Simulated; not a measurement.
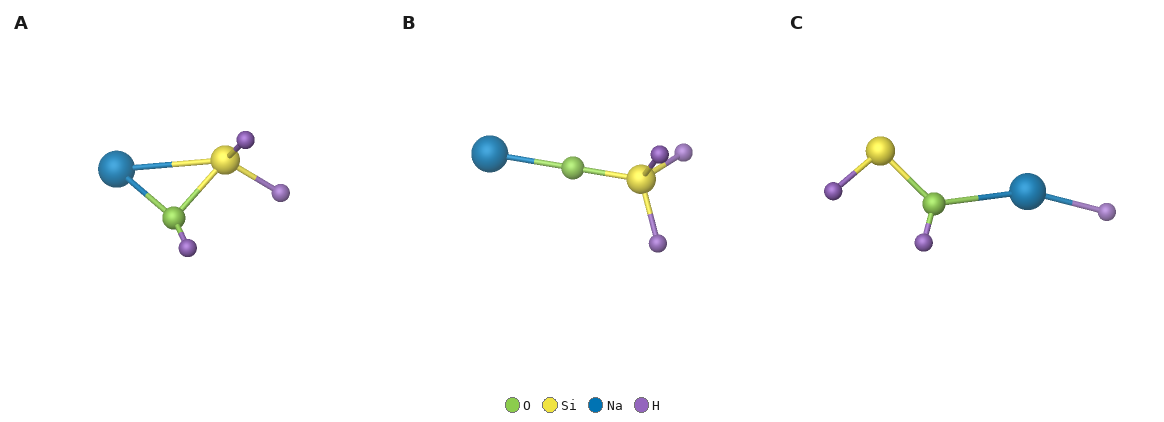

3 stationary structures of one formula. Geometries: PBE-D4/def2-SVP. Electronic energies: PBE-D4/def2-SVP, without zero-point energy. No frequency run is at hand to confirm each as a minimum.

Rank them by energy, lowest first.

Answer. B is lowest (C3v); A lies 81.1 kJ/mol above it (Cs), C lies 265.9 kJ/mol above it.

Timing: 3 timed runs behind this (inputs of 6 atoms) took 8 to 21 s of wall time each, on 2 threads of Arm Neoverse V2. The hosts were shared, so the times are rough. The program was a development build.
